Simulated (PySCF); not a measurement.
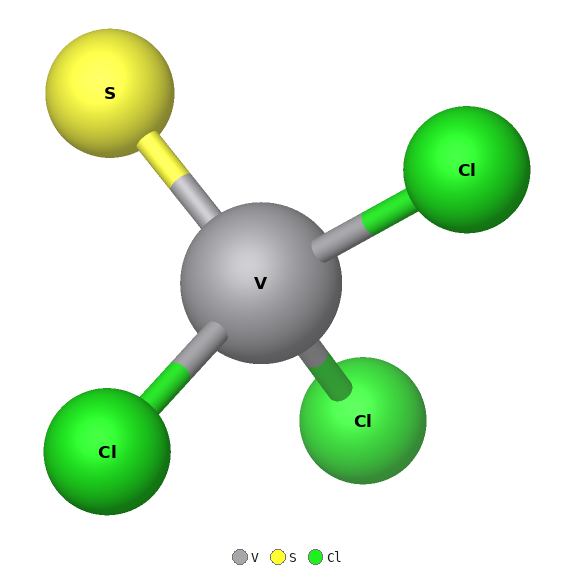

The species is neutral and a spin singlet. The geometry was computed by an optimisation with PBE0/def2-SVP. Level of theory: RKS-based PBE0, V def2-SVP, S def2-SVP, Cl def2-SVP; non-relativistic; density fitting (PySCF 2.14.0).

### Estimate the HOMO energy (Kohn–Sham orbital).

−8.59 eV.

### Give the LUMO energy (Kohn–Sham orbital) at this level.

−4.20 eV.

### What is the mean static polarisability?

76.1 bohr³.

### What is the dipole moment?

0.40 D.

The search tried a few shapes and spins; others may lie lower.

The PySCF run behind this (5 atoms in its input) took 37 s of wall time on 4 threads (processor not recorded).
